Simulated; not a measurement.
## Simulated STM of Pt(111)-(2x2)-Sn, hcp site

What would an STM show on Pt(111)-(2x2)-Sn, hcp site at several biases?

Main program and level: unnamed code; plane-wave DFT, PBE-D3(BJ), built-in PAW, in the first sound run; inputs show where later runs differ.

### Step 1. Set-up

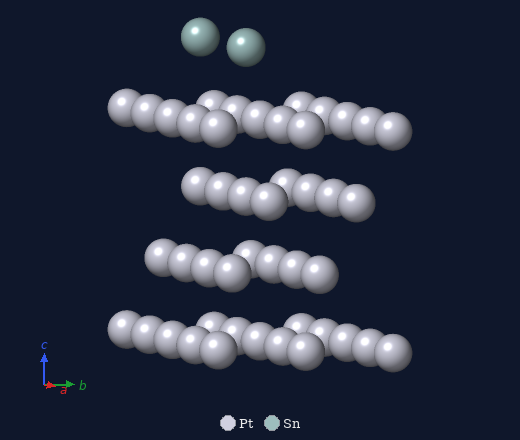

Start, viewed from the side, with the c axis up; platinum light grey, tin teal. 2×1×1 cells are drawn. Some periodic images of atoms are drawn too.

The cell holds 17 atoms: 16 Pt and 1 Sn. Its edges and angles: a = 5.544 Å, b = 5.544 Å, c = 26.093 Å, α = 90.0°, β = 90.0°, γ = 60.0°. Vacuum lies along c.

### Step 2. Relaxation

The structure is relaxed first, because levels and dipoles at a surface follow the positions of the outer atoms.

The input, input.yaml:

```yaml
crystal:
  lattice:
    - [5.5437171645, 0.0, 0.0]
    - [2.7718585823, 4.8009998959, 0.0]
    - [0.0, 0.0, 26.0926661593]
  atoms:
    - { symbol: Pt, position: [0.0, 0.0, 0.325762034] }
    - { symbol: Pt, position: [0.0, 0.5, 0.325762034] }
    - { symbol: Pt, position: [0.5, 0.0, 0.325762034] }
    - { symbol: Pt, position: [0.5, 0.5, 0.325762034] }
    - { symbol: Pt, position: [0.16666667, 0.16666667, 0.4124995502] }
    - { symbol: Pt, position: [0.16666667, 0.66666667, 0.4124995502] }
    - { symbol: Pt, position: [0.66666667, 0.16666667, 0.4124995502] }
    - { symbol: Pt, position: [0.66666667, 0.66666667, 0.4124995502] }
    - { symbol: Pt, position: [0.33333333, 0.33333333, 0.4992370665] }
    - { symbol: Pt, position: [0.33333333, 0.83333333, 0.4992370665] }
    - { symbol: Pt, position: [0.83333333, 0.33333333, 0.4992370665] }
    - { symbol: Pt, position: [0.83333333, 0.83333333, 0.4992370665] }
    - { symbol: Pt, position: [0.0, 0.0, 0.5859745828] }
    - { symbol: Pt, position: [0.0, 0.5, 0.5859745828] }
    - { symbol: Pt, position: [0.5, 0.0, 0.5859745828] }
    - { symbol: Pt, position: [0.5, 0.5, 0.5859745828] }
    - { symbol: Sn, position: [0.3333333333, 0.3333333333, 0.674237966] }
kpoints:
  mp_grid: { grid: [6, 6, 1] }
hamiltonian:
  xc: pbe
  dispersion: d3bj
scf:
  occupations: { method: fermi_dirac, width: 0.1 }
  convergence: { dr2_threshold: 1.0e-08 }
efield:
  axis: 3
  dipole_correction: true
  ramp_position: 0.97
  ramp_width: 0.06
relax:
  f_tol: 0.015
  max_steps: 90
  constraints: [{ sites: [0, 1, 2, 3, 4, 5, 6, 7] }]
output:
  write_potential: true
  write_density: true
  volumetric_format: npy
```

On the command line:

```console
> dft run input.yaml --threads 8 --pin off --max-ram 12288MiB --backend cpu --events-out ev --progress --plain --runs-dir out
```

Numbers of over 12 decimals in the logs are rounded to 6 here.

The log of the run:

```text
Engine: dft, aarch64-unknown-linux-gnu
Pseudopotentials: kind: paw
Pseudopotential: Pt, paw, valence charge 18, recommended cutoff 420 eV (normal), Pt.paw
Pseudopotential: Sn, paw, valence charge 14, recommended cutoff 420 eV (normal), Sn.paw
Functional definition: PBE
  parameter kappa = 0.804
  parameter beta = 0.066725
  exchange = pbe_x(kappa = kappa, mu = beta*pi^2/3)
  correlation = pbe_c(beta = beta)
Crystal: 17 atoms, lattice volume = 694.466 Å³
Basis set: ecut = 420 eV, 13611 PW (Γ), exchange–correlation on 80×80×360 points (8 copies of the dense FFT grid, shifted against one another)
Bands: 182, of which v1, the nominal top of the filled ones, is band 151 counted from 1 (150 counted from 0)
Symmetry: 6 space group operations
Space group: P3m1 (ITA 156), of the structure as read, at distance tolerance 8.9e-5 Å
k-points: 7 of 36 (time reversal used)
Non-local potential: Pt, projectors of the file, l = 0: 3, l = 1: 2, l = 2: 2, l = 3: 1
Non-local potential: Sn, projectors of the file, l = 0: 2, l = 1: 2, l = 2: 2, l = 3: 2
PAW form: soft (Blöchl's): semilocal exchange-correlation on the pseudo side does not see the compensation charge
PAW one-centre angular grid: Pt, 590 points (default); XC on 64 Gauss nodes
PAW one-centre angular grid: Sn, 590 points (default); XC on 64 Gauss nodes
Initial density: superposition of atomic densities (neutral atoms: chi_scale 0, normalization atom), corrected by the library's trained network
Initial wavefunctions: pseudopotential atomic-orbital guess
Functional: x = pbe(κ = 0.804, μ = 0.219515), c = pbe(β = 0.066725)
SCF iter   1: F=—  HF=-206399.442885 eV  |F-HF|=—  |Δ(HF+E_count)|=         —  Δρ=6.34e-3  dr2=2.58e0  ethr=1.77e-3  p=0.265 e·Å  D=6.92e-2 V/Å  ΔV_dip=-1.80 eV  dr2_dipole=1.66e-1  V_vac-E_F(+/−)=3.45/5.25 eV  ⟨swp⟩=7.6  Hψ=5381  notcnv=0  defer=71
efield: sawtooth ramp at fractional position 0.9700 (set: `efield.ramp_position`, or a place that a band, a saddle search or an elastic batch's reference lends), width 0.0600; the density the first Hamiltonian is built on has a dipole p = 0.265 e·Å; the dipole correction subtracts the counter field D = 6.92e-2 V/Å, which shifts the + side's vacuum level by -1.80 eV against the − side's; the planar-averaged density in the ramp window peaks in size at 1.5e-5 e/Å³
preconditioner: auto → LDOS  [metal: Δε(μ)=0.020 eV  Ē_g=8.159 eV  σ=0.100 eV  W_gap=0.05  n_scr=150 (ndim 8)  ℏωp=18.6 eV  f_vac=0.564  D(μ)=25.56/eV (n_scr^D=200)  β→1.0]
SCF iter   2: F=—  HF=-206399.395863 eV  |F-HF|=—  |Δ(HF+E_count)|=   4.70e-2  Δρ=3.58e-3  dr2=2.22e-1  ethr=8.55e-4  p=0.228 e·Å  D=5.95e-2 V/Å  ΔV_dip=-1.55 eV  dr2_dipole=5.02e-2  V_vac-E_F(+/−)=4.07/5.62 eV  ⟨swp⟩=2.1  Hψ=1544  notcnv=0  defer=91
SCF iter   3: F=—  HF=-206399.379796 eV  |F-HF|=—  |Δ(HF+E_count)|=   1.61e-2  Δρ=1.41e-3  dr2=1.41e-1  ethr=7.36e-5  p=0.239 e·Å  D=6.23e-2 V/Å  ΔV_dip=-1.62 eV  dr2_dipole=7.46e-4  V_vac-E_F(+/−)=3.96/5.58 eV  ⟨swp⟩=2.0  Hψ=1869  notcnv=0  defer=91
SCF iter   4: F=—  HF=-206399.374098 eV  |F-HF|=—  |Δ(HF+E_count)|=   5.70e-3  Δρ=8.30e-4  dr2=3.20e-2  ethr=4.65e-5  p=0.244 e·Å  D=6.37e-2 V/Å  ΔV_dip=-1.66 eV  dr2_dipole=4.57e-4  V_vac-E_F(+/−)=3.96/5.62 eV  ⟨swp⟩=2.3  Hψ=1665  notcnv=0  defer=91
SCF iter   5: F=—  HF=-206399.372552 eV  |F-HF|=—  |Δ(HF+E_count)|=   1.55e-3  Δρ=3.05e-4  dr2=2.64e-3  ethr=1.06e-5  p=0.242 e·Å  D=6.30e-2 V/Å  ΔV_dip=-1.64 eV  dr2_dipole=9.90e-6  V_vac-E_F(+/−)=3.99/5.64 eV  ⟨swp⟩=2.0  Hψ=1452  notcnv=0  defer=91
SCF iter   6: F=—  HF=-206399.372384 eV  |F-HF|=—  |Δ(HF+E_count)|=   1.68e-4  Δρ=1.12e-4  dr2=2.51e-4  ethr=8.75e-7  p=0.241 e·Å  D=6.29e-2 V/Å  ΔV_dip=-1.64 eV  dr2_dipole=3.41e-6  V_vac-E_F(+/−)=4.00/5.64 eV  ⟨swp⟩=2.0  Hψ=1726  notcnv=0  defer=91
SCF iter   7: F=—  HF=-206399.372472 eV  |F-HF|=—  |Δ(HF+E_count)|=   8.77e-5  Δρ=4.53e-5  dr2=3.70e-5  ethr=8.31e-8  p=0.241 e·Å  D=6.28e-2 V/Å  ΔV_dip=-1.64 eV  dr2_dipole=5.59e-8  V_vac-E_F(+/−)=4.00/5.64 eV  ⟨swp⟩=2.0  Hψ=1535  notcnv=0  defer=91
SCF iter   8: F=—  HF=-206399.372475 eV  |F-HF|=—  |Δ(HF+E_count)|=   3.38e-6  Δρ=2.25e-5  dr2=8.27e-6  ethr=1.22e-8  p=0.241 e·Å  D=6.28e-2 V/Å  ΔV_dip=-1.64 eV  dr2_dipole=1.05e-9  V_vac-E_F(+/−)=4.00/5.64 eV  ⟨swp⟩=2.0  Hψ=1697  notcnv=0  defer=91
SCF iter   9: F=—  HF=-206399.372792 eV  |F-HF|=—  |Δ(HF+E_count)|=   3.17e-4  Δρ=1.06e-5  dr2=2.54e-6  ethr=2.74e-9  p=0.241 e·Å  D=6.28e-2 V/Å  ΔV_dip=-1.64 eV  dr2_dipole=7.56e-10  V_vac-E_F(+/−)=4.00/5.64 eV  ⟨swp⟩=2.0  Hψ=1716  notcnv=0  defer=91
SCF iter  10: F=—  HF=-206399.372793 eV  |F-HF|=—  |Δ(HF+E_count)|=   5.13e-7  Δρ=3.51e-6  dr2=1.72e-7  ethr=8.42e-10  p=0.241 e·Å  D=6.28e-2 V/Å  ΔV_dip=-1.64 eV  dr2_dipole=2.68e-10  V_vac-E_F(+/−)=4.00/5.64 eV  ⟨swp⟩=2.0  Hψ=1669  notcnv=0  defer=91
SCF iter  11: F=—  HF=-206399.372793 eV  |F-HF|=—  |Δ(HF+E_count)|=   8.41e-8  Δρ=1.22e-6  dr2=1.83e-8  ethr=5.69e-11  p=0.241 e·Å  D=6.28e-2 V/Å  ΔV_dip=-1.64 eV  dr2_dipole=1.89e-10  V_vac-E_F(+/−)=4.00/5.64 eV  ⟨swp⟩=2.9  Hψ=1992  notcnv=0  defer=91
SCF iter  12: F=-206399.372793 eV  HF=-206399.372793 eV  |F-HF|=5.44e-9  |Δ(HF+E_count)|=   3.06e-8  Δρ=4.96e-7  dr2=5.14e-9  ethr=3.31e-12  p=0.241 e·Å  D=6.28e-2 V/Å  ΔV_dip=-1.64 eV  dr2_dipole=2.18e-10  V_vac-E_F(+/−)=4.00/5.64 eV  ⟨swp⟩=9.1  Hψ=8286  notcnv=0
SCF 1 converged in 12 iterations: F = -206399.372793 eV  dr2 = 5.14e-9
  greatest PAW one-centre occupation: 1.000 electrons in one spin orbital (limit 2), on the Pt atom at site 7 (counted from 0), in its partial waves of l = 0
relax step   1: F+E_penalty+E_count = -206399.37279283 eV  Δ(F+E_penalty+E_count) = +0.000e0 eV  max|allowed force component| = 1.653e0 eV/Å  Δτ_max = 0.0000 Å  (12 SCF iters, accepted)
Initial density: handed on by an earlier stage of this run
Initial wavefunctions: those handed on with the density
iter 1 solved again at ethr=5.20e-4 eV; its pass at ethr=3.10e-3 eV (dr2=1.57e0 eV) is discarded
SCF iter   1: F=—  HF=-206399.568680 eV  |F-HF|=—  |Δ(HF+E_count)|=         —  Δρ=8.28e-3  dr2=1.60e0  ethr=5.20e-4  p=0.241 e·Å  D=6.28e-2 V/Å  ΔV_dip=-1.64 eV  dr2_dipole=7.80e-1  V_vac-E_F(+/−)=4.04/5.68 eV  ⟨swp⟩=1.4  Hψ=4537  notcnv=0  defer=94
[...]
efield: sawtooth ramp at fractional position 0.9700 (set: `efield.ramp_position`, or a place that a band, a saddle search or an elastic batch's reference lends), width 0.0600; the density the first Hamiltonian is built on has a dipole p = 0.205 e·Å; the dipole correction subtracts the counter field D = 5.35e-2 V/Å, which shifts the + side's vacuum level by -1.39 eV against the − side's; the planar-averaged density in the ramp window peaks in size at 3.1e-6 e/Å³
preconditioner: auto → LDOS  [metal: Δε(μ)=0.032 eV  Ē_g=8.282 eV  σ=0.100 eV  W_gap=0.08  n_scr=150 (ndim 8)  ℏωp=18.6 eV  f_vac=0.564  D(μ)=25.07/eV (n_scr^D=188)  β→1.0]
SCF iter   2: F=—  HF=-206399.622064 eV  |F-HF|=—  |Δ(HF+E_count)|=   3.87e-5  Δρ=2.09e-4  dr2=8.87e-4  ethr=5.39e-7  p=0.206 e·Å  D=5.36e-2 V/Å  ΔV_dip=-1.40 eV  dr2_dipole=1.66e-4  V_vac-E_F(+/−)=4.26/5.66 eV  ⟨swp⟩=2.4  Hψ=2361  notcnv=0  defer=94
SCF iter   3: F=—  HF=-206399.621946 eV  |F-HF|=—  |Δ(HF+E_count)|=   1.18e-4  Δρ=9.37e-5  dr2=2.77e-4  ethr=2.94e-7  p=0.205 e·Å  D=5.34e-2 V/Å  ΔV_dip=-1.39 eV  dr2_dipole=1.55e-7  V_vac-E_F(+/−)=4.26/5.66 eV  ⟨swp⟩=2.0  Hψ=2085  notcnv=0  defer=94
SCF iter   4: F=—  HF=-206399.621902 eV  |F-HF|=—  |Δ(HF+E_count)|=   4.35e-5  Δρ=3.33e-5  dr2=1.66e-5  ethr=9.17e-8  p=0.205 e·Å  D=5.35e-2 V/Å  ΔV_dip=-1.39 eV  dr2_dipole=9.83e-10  V_vac-E_F(+/−)=4.26/5.66 eV  ⟨swp⟩=2.0  Hψ=1759  notcnv=0  defer=94
SCF iter   5: F=—  HF=-206399.622215 eV  |F-HF|=—  |Δ(HF+E_count)|=   3.12e-4  Δρ=1.11e-5  dr2=3.68e-6  ethr=5.49e-9  p=0.205 e·Å  D=5.35e-2 V/Å  ΔV_dip=-1.40 eV  dr2_dipole=9.57e-8  V_vac-E_F(+/−)=4.26/5.66 eV  ⟨swp⟩=2.0  Hψ=1971  notcnv=0  defer=94
SCF iter   6: F=—  HF=-206399.622215 eV  |F-HF|=—  |Δ(HF+E_count)|=   9.43e-8  Δρ=5.18e-6  dr2=5.36e-7  ethr=1.22e-9  p=0.205 e·Å  D=5.35e-2 V/Å  ΔV_dip=-1.40 eV  dr2_dipole=6.70e-9  V_vac-E_F(+/−)=4.26/5.66 eV  ⟨swp⟩=2.0  Hψ=1700  notcnv=0  defer=94
SCF iter   7: F=—  HF=-206399.622215 eV  |F-HF|=—  |Δ(HF+E_count)|=   1.17e-7  Δρ=2.26e-6  dr2=7.51e-8  ethr=1.78e-10  p=0.205 e·Å  D=5.35e-2 V/Å  ΔV_dip=-1.40 eV  dr2_dipole=9.65e-12  V_vac-E_F(+/−)=4.26/5.66 eV  ⟨swp⟩=2.0  Hψ=1747  notcnv=0  defer=94
SCF iter   8: F=—  HF=-206399.622215 eV  |F-HF|=—  |Δ(HF+E_count)|=   3.47e-8  Δρ=1.14e-6  dr2=2.41e-8  ethr=2.49e-11  p=0.205 e·Å  D=5.35e-2 V/Å  ΔV_dip=-1.40 eV  dr2_dipole=8.91e-11  V_vac-E_F(+/−)=4.26/5.66 eV  ⟨swp⟩=2.0  Hψ=1753  notcnv=0  defer=94
SCF iter   9: F=-206399.622215 eV  HF=-206399.622215 eV  |F-HF|=8.93e-9  |Δ(HF+E_count)|=   2.05e-8  Δρ=6.18e-7  dr2=5.59e-9  ethr=3.31e-12  p=0.205 e·Å  D=5.35e-2 V/Å  ΔV_dip=-1.40 eV  dr2_dipole=3.03e-10  V_vac-E_F(+/−)=4.26/5.66 eV  ⟨swp⟩=9.0  Hψ=7945  notcnv=0
SCF 4 converged in 9 iterations: F = -206399.622215 eV  dr2 = 5.59e-9
relax step   4: F+E_penalty+E_count = -206399.62221478 eV  Δ(F+E_penalty+E_count) = -4.508e-4 eV  max|allowed force component| = 1.368e-2 eV/Å  Δτ_max = 0.0086 Å  (9 SCF iters, accepted)
NSCF: frozen V_eff on 7 k-points
the band table was solved once a step of the walk had ended and its energy, with any forces and stress, was formed, with the checks that follow a solve (6022 applications of the Hamiltonian). They found nothing against the state; the energy, forces and stress were not computed again (output.eigenvalues in the input reference)
WARN: The output density's exchange-correlation potential varies sharply where the density is thin. Do not read a vacuum level from v_tot or v_xc, or from such a field of the output density. On a cell that repeats whose density bears no net charge and no dipole along the vacuum's axis use v_es (v_loc + v_h of the components); under efield.dipole_correction with no amplitude use v_es + v_field, which holds any externa [...]
SCF converged after 9 iterations
Free energy (F): -206399.622215 eV
Harris-Foulkes:  -206399.622215 eV  (|F-HF|=8.93e-9)
Internal energy: -206398.814720 eV  (E = F + TS)
E sigma→0 (E₀):  -206399.218467 eV
Entropy (-TS):   -0.807495 eV (-47.500 meV/atom)
Fermi energy:    5.474255 eV
Dipole field:    D = 0.053507 V/Å  (p = 0.205352 e·Å, saw-weighted, corrected)
Work function:   Φ+ = 4.2595 eV   Φ− = 5.6557 eV
Levels:          The Fermi level and band energies are counted from a zero that moves with the ramp; work functions are not
--- Per-component energies (eV) ---
  E_band       = -7288.875463
  E_kinetic    = 10381.683856
  E_local      = -562294.824451  (includes V_loc(G=0)·N_el)
  E_nonlocal   = 3167.159442
  E_hartree    = 275673.503515
  E_xc         = -4565.214468
  E_vxc        = -4932.909755  (∫ρ·V_xc dr)
  E_paw        = -155400.029225  (= ΣΔE_a)
  E_vpaw       = -4971.014598  (= ΣTr[D̂ρ^β])
  E_aug_tail   = 0.003205  (compensation charges beyond the density's cutoff)
  E_efield     = 0.005494  (sawtooth field / dipole correction)
  E_vefield    = 14.021951  (∫n·V_field dr)
  E_ewald      = 226648.733695
  E_disp       = -9.835783  (pairwise vdW)
  E_smearing   = -0.807495  (= −TS)
  E_closure    = -0.000000  (closes the sum)
  Σ components = -206399.622215   (vs F -206399.622215, Δ=0.00e0)
--- Forces (eV/Å), atoms counted from 1 ---
  atom   1  Pt    -0.00000000     0.00000000    -0.34083683
  atom   2  Pt    -0.01034595     0.00597324    -0.29056365
  atom   3  Pt    -0.00000000    -0.01194648    -0.29056365
  atom   4  Pt     0.01034595     0.00597324    -0.29056365
  atom   5  Pt    -0.02136003    -0.01233222     0.24923135
  atom   6  Pt     0.00000000     0.02466444     0.24923135
  atom   7  Pt     0.02136003    -0.01233222     0.24923135
  atom   8  Pt     0.00000000    -0.00000000     0.45764798
  atom   9  Pt     0.00000000     0.00000000     0.01317808
  atom  10  Pt     0.00118353    -0.00068331     0.00933338
  atom  11  Pt     0.00000000     0.00136662     0.00933338
  atom  12  Pt    -0.00118353    -0.00068331     0.00933338
  atom  13  Pt     0.00000000    -0.00000000    -0.01005314
  atom  14  Pt     0.00126718    -0.00073161    -0.00342205
  atom  15  Pt     0.00000000     0.00146321    -0.00342205
  atom  16  Pt    -0.00126718    -0.00073161    -0.00342205
  atom  17  Sn    -0.00000000     0.00000000    -0.01367587
  max |Σ_I F_I| component: 2.68e-6 eV/Å
--- Band table (eV; the first three rows and the last of 7) ---
  k-point 0: bands = [... 147 lower, 5.7764, 5.7941, 5.8658, 5.9187, 5.9187, 6.0656, 6.0680, 6.0680, ... 27 higher]
  k-point 1: bands = [... 147 lower, 5.5029, 5.5197, 5.5447, 5.6343, 5.7262, 5.7454, 5.7902, 5.7904, ... 27 higher]
  k-point 2: bands = [... 147 lower, 5.0500, 5.0988, 5.4008, 5.4052, 5.4376, 5.5161, 5.7195, 5.7557, ... 27 higher]
  k-point 6: bands = [... 147 lower, 5.0355, 5.0388, 5.0524, 5.0621, 5.1365, 5.1819, 5.1831, 5.1967, ... 27 higher]
--- Relaxed structure (4 steps of the walk, 4 accepted, 0 SCFs on fresh bases) ---
  F+E_penalty+E_count = -206399.62221478 eV   max|allowed force component| = 1.368e-2 eV/Å
  atoms:
    - { symbol: Pt, position: [1.523835524004024e-17, 1.523835524004024e-17, 0.325762034] }
    - { symbol: Pt, position: [0.0, 0.500000, 0.325762034] }
    - { symbol: Pt, position: [0.500000, 1.523835524044414e-17, 0.325762034] }
    - { symbol: Pt, position: [0.500000, 0.500000, 0.325762034] }
    - { symbol: Pt, position: [0.166667, 0.166667, 0.412500] }
    - { symbol: Pt, position: [0.166667, 0.666667, 0.412500] }
    - { symbol: Pt, position: [0.666667, 0.166667, 0.412500] }
    - { symbol: Pt, position: [0.666667, 0.666667, 0.412500] }
    - { symbol: Pt, position: [0.333333, 0.333333, 0.500107] }
    - { symbol: Pt, position: [0.333530, 0.833235, 0.499716] }
    - { symbol: Pt, position: [0.833235, 0.333530, 0.499716] }
    - { symbol: Pt, position: [0.833235, 0.833235, 0.499716] }
    - { symbol: Pt, position: [1.676434248381752e-17, 1.5238355240049418e-17, 0.587727] }
    - { symbol: Pt, position: [-0.006543, 0.503271, 0.589945] }
    - { symbol: Pt, position: [0.503271, -0.006543, 0.589945] }
    - { symbol: Pt, position: [0.503271, 0.503271, 0.589945] }
    - { symbol: Sn, position: [0.333333, 0.333333, 0.670494] }
```

Run time: 52 s. Hardware: 8 threads of Arm Neoverse V2, shared host; peak memory 4.2 GiB.

Relaxation path:

| step | energy less that of the first step (eV) | largest force component (eV/Å) |
| --- | --- | --- |
| 1 | 0.0000 | 1.6534 |
| 2 | -0.0952 | 1.8906 |
| 3 | -0.2490 | 0.0398 |
| 4 | -0.2494 | 0.0137 |

The run keeps the 6 symmetry operations that it works with, so distortions that break them were not tested.

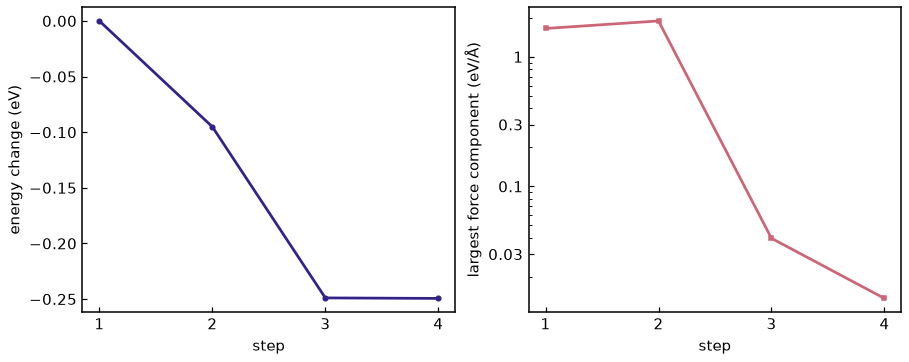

Energy and largest force along the relaxation.

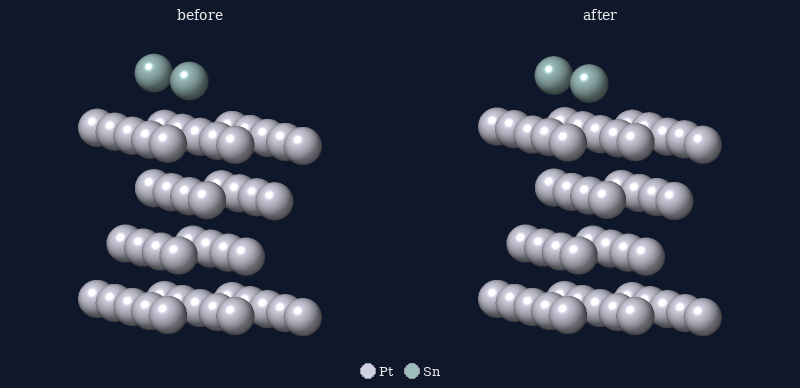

Before and after, at one scale.

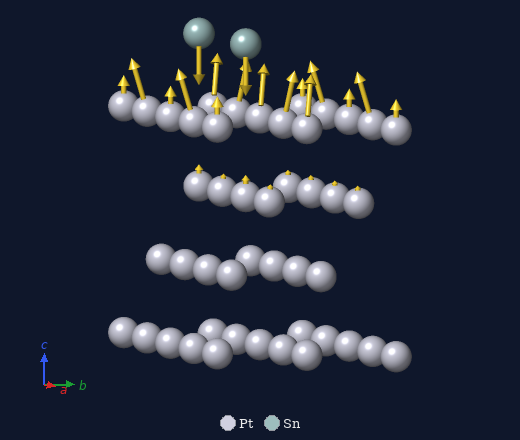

Displacements in the relaxation, exaggerated; the longest in the cell stands for 0.11 Å. 2×1×1 cells are drawn. Some periodic images of atoms are drawn too.

The atoms that moved most (Å):

| atom | dx | dy | dz | length |
| --- | --- | --- | --- | --- |
| Pt14 | -0.027 | 0.016 | 0.104 | 0.108 |
| Pt15 | 0.000 | -0.031 | 0.104 | 0.108 |
| Pt16 | 0.027 | 0.016 | 0.104 | 0.108 |
| Sn17 | 0.000 | 0.000 | -0.098 | 0.098 |
| Pt13 | 0.000 | 0.000 | 0.046 | 0.046 |
| Pt9 | 0.000 | 0.000 | 0.023 | 0.023 |
| Pt10 | 0.001 | 0.000 | 0.013 | 0.013 |
| Pt11 | 0.000 | 0.001 | 0.013 | 0.013 |

This step gave:

```
energy at zero smearing        : -206399.2185 eV
work function, upper face      : 4.260 eV
work function, lower face      : 5.656 eV
dipole along the normal        : 0.2054 e·Å
step between the vacuum levels : -1.396 eV
```

The relaxation took 4 steps and lowered the energy by 0.25 eV; the largest force on the free atoms ends at 0.014 eV/Å.

The work function of the upper face is 4.26 eV.

(Part 1 of 3 ends here.)

[Logs are printed without paths, hosts, clocks, repeated set-up lines and the standing remarks that a program may print on its own settings, such as how far it seeks lower states.]

[Hosts, paths, dates, database ids (printed as entryN), source tags and the programs' standing remarks are cut or masked in the printed files.]
